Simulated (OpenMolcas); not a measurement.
**S2O (Disulfur monoxide), step by step**

Aim: the energy (HF/STO-3G), then the energy (CASSCF(2,2)/STO-3G), then the energy (CASPT2(2,2)/STO-3G), then a single-point energy (SC-NEVPT2(2,2)/STO-3G), then the energy (MRCI(2,2)/STO-3G) of S2O (Disulfur monoxide). 

Program for the calculation: OpenMolcas 26.06.

2 further runs of the same task are left out: 1 that didn't finish, 1 set aside as unsound or not needed.

**1. The system as given**

The species is S2O (3 atoms), meant as a singlet with charge 0. As SMILES, `O=S=S`. The coordinates come from a GFN2-xTB relaxation.

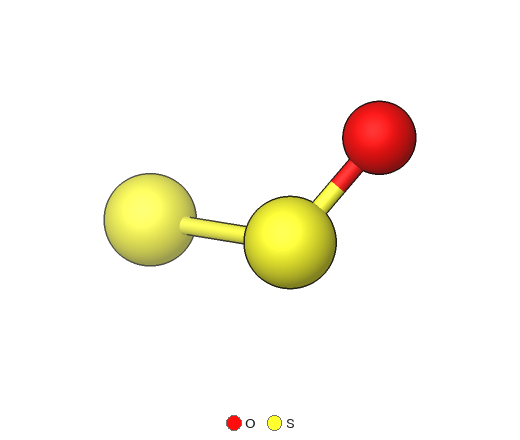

Viewed from a chosen angle; oxygen red, sulfur yellow.

**2. The energy at HF/STO-3G (run 1)**

The input, coord.xyz:

```xyz
3

O      0.431370     1.195520     0.483120
S      0.559470    -0.210460     0.159300
S     -0.990830    -0.985060    -0.642420
```

The input, step1.input:

```
&GATEWAY
 BasLib=$CurrDir
 Coord=coord.xyz
 Basis=STO-3G
 Group=NoSym

&SEWARD

&SCF
 PrOrbitals=1 1
```

The basis set STO-3G is read from a file made from the Basis Set Exchange's data (not shown).

The run is started by

```console
$ export MOLCAS_MEM=1860
$ pymolcas step1.input > step1.log
```

The log of the run (excerpt; [...] marks lines left out):

```text
--- Start Module: gateway ---
[...]
--- Stop Module: gateway /rc=_RC_ALL_IS_WELL_ ---
--- Start Module: seward ---
[...]
      Basis functions           23
--- Stop Module: seward /rc=_RC_ALL_IS_WELL_ ---
--- Start Module: scf ---
[...]
       Convergence after  13 Iterations
[...]
::    Total SCF energy                               -860.0058147341
[...]
      Total spin, S                                     0.0000000000
[...]
      Total electronic charge=   40.000000
      Total            charge=   -0.000000
[...]
      Dipole Moment (debye):
      Origin of the operator (angstrom)=   -0.0862   -0.2389   -0.0966
                   X=  1.3668E+00               Y= -6.8292E-01               Z=  3.4441E-01           Total=  1.5663E+00
      Quadrupole Moment (debye*angstrom):
[...]
--- Stop Module: scf /rc=_RC_ALL_IS_WELL_ ---
[...]
```

Run time: 1.6 s. Hardware: 1 thread of Arm Neoverse V1, shared host; peak memory 0.37 GiB.

**3. A single-point energy at CASSCF(2,2)/STO-3G (run 2)**

coord.xyz is that of step 2.

The input, step2.input:

```
&GATEWAY
BasLib=$CurrDir
Coord=coord.xyz
Basis=STO-3G
Group=NoSym
&SEWARD
&RASSCF
FileOrb=$CurrDir/step1.ScfOrb
Spin=1
Nactel=2 0 0
Inactive=19
Ras2=2
OrbListing=Nothing
```

The basis set STO-3G is read from a file made from the Basis Set Exchange's data (not shown).

The run is started by

```console
$ export MOLCAS_MEM=1860
$ pymolcas step2.input > step2.log
```

The log of the run (excerpt; [...] marks lines left out):

```text
--- Start Module: gateway ---
[...]
--- Stop Module: gateway /rc=_RC_ALL_IS_WELL_ ---
--- Start Module: seward ---
[...]
      Basis functions           23
--- Stop Module: seward /rc=_RC_ALL_IS_WELL_ ---
--- Start Module: rasscf ---
[...]
      Number of active orbitals                  2
[...]
      Spin quantum number                      0.0
[...]
      Active orbitals                            2
[...]
      Number of CSFs                             3
[...]
      Number of root(s) required                 1
[...]
      Convergence after 19 iterations
[...]
      printout of CI-coefficients larger than  0.05 for root  1
      energy=    -860.097951
      conf/sym  11     Coeff  Weight
             1  20  -0.87523 0.76603
             3  02   0.48370 0.23397
      Natural orbitals and occupation numbers for root  1
      sym 1:   1.532059   0.467941
      ************************************************************************************************************************
      *                                                    Final results                                                     *
[...]
::    RASSCF root number  1 Total energy:   -860.09795056
[...]
      Total electronic charge=   40.000000
      Total            charge=   -0.000000
[...]
      Dipole Moment (debye):
      Origin of the operator (angstrom)=   -0.0862   -0.2389   -0.0966
                   X=  1.8405E-01               Y= -6.0603E-01               Z= -9.0036E-02           Total=  6.3973E-01
      Quadrupole Moment (debye*angstrom):
[...]
--- Stop Module: rasscf /rc=_RC_ALL_IS_WELL_ ---
[...]
```

It took 2 s on 1 thread of Arm Neoverse V1, shared host; peak memory 0.37 GiB.

**4. A single-point energy at CASPT2(2,2)/STO-3G (run 3)**

coord.xyz is that of step 3.

The input, step3.inp:

```
&GATEWAY
 BasLib=$CurrDir
 Coord=coord.xyz
 Basis=STO-3G
 Group=NoSym

&SEWARD

&RASSCF
 FileOrb=$CurrDir/step2.RasOrb
 Spin=1
 Nactel=2 0 0
 Inactive=19
 Ras2=2
 OrbListing=Nothing

&CASPT2
 Imaginary=0.1
 Frozen=11
```

The basis set STO-3G is read from a file made from the Basis Set Exchange's data (not shown).

The run is started by

```console
$ export MOLCAS_MEM=1860
$ pymolcas step3.inp > step3.log
```

The log of the run (excerpt; [...] marks lines left out):

```text
--- Start Module: gateway ---
[...]
--- Stop Module: gateway /rc=_RC_ALL_IS_WELL_ ---
[...]
      Basis functions           23
[...]
--- Start Module: rasscf ---
[...]
      Number of active orbitals                  2
[...]
      Spin quantum number                      0.0
[...]
      Active orbitals                            2
[...]
      Number of CSFs                             3
[...]
      Number of root(s) required                 1
[...]
      Convergence after  4 iterations
[...]
      printout of CI-coefficients larger than  0.05 for root  1
      energy=    -860.097951
      conf/sym  11     Coeff  Weight
             1  20  -0.87523 0.76603
             3  02   0.48371 0.23397
      Natural orbitals and occupation numbers for root  1
      sym 1:   1.532053   0.467947
      ************************************************************************************************************************
      *                                                    Final results                                                     *
[...]
::    RASSCF root number  1 Total energy:   -860.09795056
[...]
      Total electronic charge=   40.000000
      Total            charge=   -0.000000
[...]
      Dipole Moment (debye):
      Origin of the operator (angstrom)=   -0.0862   -0.2389   -0.0966
                   X=  1.8386E-01               Y= -6.0620E-01               Z= -9.0151E-02           Total=  6.3985E-01
      Quadrupole Moment (debye*angstrom):
[...]
--- Stop Module: rasscf /rc=_RC_ALL_IS_WELL_ ---
--- Start Module: caspt2 ---
[...]
 ###    WARNING: User changed nr of frozen orbitals.                         ###
 ###############################################################################
[...]
      E2 (Variational):          -0.0685675725
      Total energy:            -860.1665181337
[...]
      Reference weight:           0.95806
[...]
::    CASPT2 Root  1     Total energy:   -860.16651813
[...]
--- Stop Module: caspt2 /rc=_RC_ALL_IS_WELL_ ---
[...]
```

Run time: 1.8 s. Hardware: 1 thread of Arm Neoverse V1, shared host; peak memory 0.37 GiB.

**5. The energy at SC-NEVPT2(2,2)/STO-3G (run 4)**

coord.xyz is that of step 4.

The input, step4.inp:

```
* OS2 NEVPT2
>>> EXPORT MOLCAS_PRINT=2

&GATEWAY
  BASLIB=$CurrDir
  COORD=coord.xyz
  BASIS=STO-3G
  GROUP=NoSym

&SEWARD

&RASSCF
  FILEORB=$CurrDir/step2.RasOrb
  SPIN=1
  NACTEL=2 0 0
  INACTIVE=19
  RAS2=2
  ORBLISTING=Nothing

&CASPT2
  SC-NEVPT2
  FROZEN=11
```

The basis set STO-3G is read from a file made from the Basis Set Exchange's data (not shown).

The run is started by

```console
$ export MOLCAS_MEM=1860
$ pymolcas step4.inp > step4.log
```

The log of the run (excerpt; [...] marks lines left out):

```text
--- Start Module: gateway ---
[...]
--- Stop Module: gateway /rc=_RC_ALL_IS_WELL_ ---
[...]
      Basis functions           23
[...]
--- Start Module: rasscf ---
[...]
      Number of active orbitals                  2
[...]
      Spin quantum number                      0.0
[...]
      Active orbitals                            2
[...]
      Number of CSFs                             3
[...]
      Number of root(s) required                 1
[...]
      Convergence after  4 iterations
[...]
      printout of CI-coefficients larger than  0.05 for root  1
      energy=    -860.097951
      conf/sym  11     Coeff  Weight
             1  20  -0.87523 0.76603
             3  02   0.48371 0.23397
      Natural orbitals and occupation numbers for root  1
      sym 1:   1.532053   0.467947
      ************************************************************************************************************************
      *                                                    Final results                                                     *
[...]
::    RASSCF root number  1 Total energy:   -860.09795056
[...]
      Total electronic charge=   40.000000
      Total            charge=   -0.000000
[...]
      Dipole Moment (debye):
      Origin of the operator (angstrom)=   -0.0862   -0.2389   -0.0966
                   X=  1.8386E-01               Y= -6.0620E-01               Z= -9.0151E-02           Total=  6.3985E-01
      Quadrupole Moment (debye*angstrom):
[...]
--- Stop Module: rasscf /rc=_RC_ALL_IS_WELL_ ---
--- Start Module: caspt2 ---
[...]
 ###    WARNING: User changed nr of frozen orbitals.                         ###
 ###############################################################################
[...]
      E2 (Variational):          -0.0633974514
[...]
      E2 (Variational):          -0.0632538220
      Total energy:            -860.1612043832
[...]
      Reference weight:           0.96542
[...]
::    SC-NEVPT2 Root  1     Total energy:   -860.16120438
[...]
--- Stop Module: caspt2 /rc=_RC_ALL_IS_WELL_ ---
[...]
```

It took 1.7 s on 1 thread of Arm Neoverse V1, shared host; peak memory 0.37 GiB.

**6. A single-point energy at MRCI(2,2)/STO-3G (run 5)**

coord.xyz is that of step 5.

The input, step5.input:

```
&GATEWAY
BasLib
$CurrDir
Coord
coord.xyz
Basis
STO-3G
Group
NoSym
&SEWARD
&RASSCF
FileOrb
$CurrDir/step2.RasOrb
Spin
1
Nactel
2 0 0
Inactive
19
Ras2
2
OrbListing
Nothing
&MOTRA
LumOrb
Frozen
11
&GUGA
Electrons
18
Spin
1
Inactive
8
Active
2
CIAll
1
&MRCI
SDCI
```

The basis set STO-3G is read from a file made from the Basis Set Exchange's data (not shown).

The run is started by

```console
$ export MOLCAS_MEM=1860
$ pymolcas step5.input > step5.log
```

The log of the run (excerpt; [...] marks lines left out):

```text
--- Start Module: gateway ---
[...]
--- Stop Module: gateway /rc=_RC_ALL_IS_WELL_ ---
[...]
      Basis functions           23
[...]
      Number of active orbitals                  2
[...]
      Spin quantum number                      0.0
[...]
      Active orbitals                            2
[...]
      Number of CSFs                             3
[...]
      Number of root(s) required                 1
[...]
      Convergence after  4 iterations
[...]
      printout of CI-coefficients larger than  0.05 for root  1
      energy=    -860.097951
      conf/sym  11     Coeff  Weight
             1  20  -0.87523 0.76603
             3  02   0.48371 0.23397
      Natural orbitals and occupation numbers for root  1
      sym 1:   1.532053   0.467947
      ************************************************************************************************************************
      *                                                    Final results                                                     *
[...]
::    RASSCF root number  1 Total energy:   -860.09795056
[...]
      Dipole Moment (debye):
      Origin of the operator (angstrom)=   -0.0862   -0.2389   -0.0966
                   X=  1.8386E-01               Y= -6.0620E-01               Z= -9.0151E-02           Total=  6.3985E-01
      Quadrupole Moment (debye*angstrom):
[...]
      *** WARNING: Default frozen orbitals is overwritten by user input.
      *** Default values:  11
[...]
--- Start Module: guga ---
[...]
--- Stop Module: guga /rc=_RC_ALL_IS_WELL_ ---
--- Start Module: mrci ---
[...]
       (But an ACPF correction will be computed)
       USE THE DEFAULT ACPF G-VALUE GFAC=  0.11111111111111110
[...]
                      CI ENERGY:  -860.18552209
[...]
                ACPF CORRECTION:    -0.00730635
[...]
      Total electronic charge=   40.000000
      Total            charge=   -0.000000
[...]
     ACPF CORRECTION:     -0.00730635
[...]
  CI State   1     Total energy:   -860.18552209     QDav:     -0.00830627     QACPF:     -0.00730635
[...]
--- Stop Module: mrci /rc=_RC_ALL_IS_WELL_ ---
[...]
```

Wall time 1.9 s (1 thread of Arm Neoverse V1, shared host); peak memory 0.37 GiB.

**7. What came out**

| quantity | value |
| --- | --- |
| run 1, HF/STO-3G: total energy | -860.00581 Eh |
| run 1, HF/STO-3G: dipole moment | 1.57 D |
| run 1, HF/STO-3G: HOMO energy | -5.91 eV |
| run 1, HF/STO-3G: LUMO energy | 3.42 eV |
| run 1, HF/STO-3G: HOMO–LUMO gap | 9.33 eV |
| run 2, CASSCF(2,2)/STO-3G: total energy | -860.09795 Eh |
| run 2, CASSCF(2,2)/STO-3G: dipole moment (CASSCF density) | 0.64 D |
| run 3, CASPT2(2,2)/STO-3G: total energy | -860.16652 Eh |
| run 3, CASPT2(2,2)/STO-3G: dipole moment (CASSCF density) | 0.64 D |
| run 4, SC-NEVPT2(2,2)/STO-3G: total energy | -860.16120 Eh |
| run 4, SC-NEVPT2(2,2)/STO-3G: dipole moment (CASSCF density) | 0.64 D |
| run 5, MRCI(2,2)/STO-3G: total energy | -860.18552 Eh |
| run 5, MRCI(2,2)/STO-3G: dipole moment (CASSCF density) | 0.64 D |

What this shows: Mulliken charges (run 1, HF/STO-3G) run from -0.37 on O1 to +0.54 on S2. Mulliken charges (run 2, CASSCF(2,2)/STO-3G) run from -0.31 on O1 to +0.34 on S2; they depend strongly on the basis. Mulliken charges (run 4, SC-NEVPT2(2,2)/STO-3G) of the CASSCF density run from -0.31 on O1 to +0.34 on S2; they depend strongly on the basis.
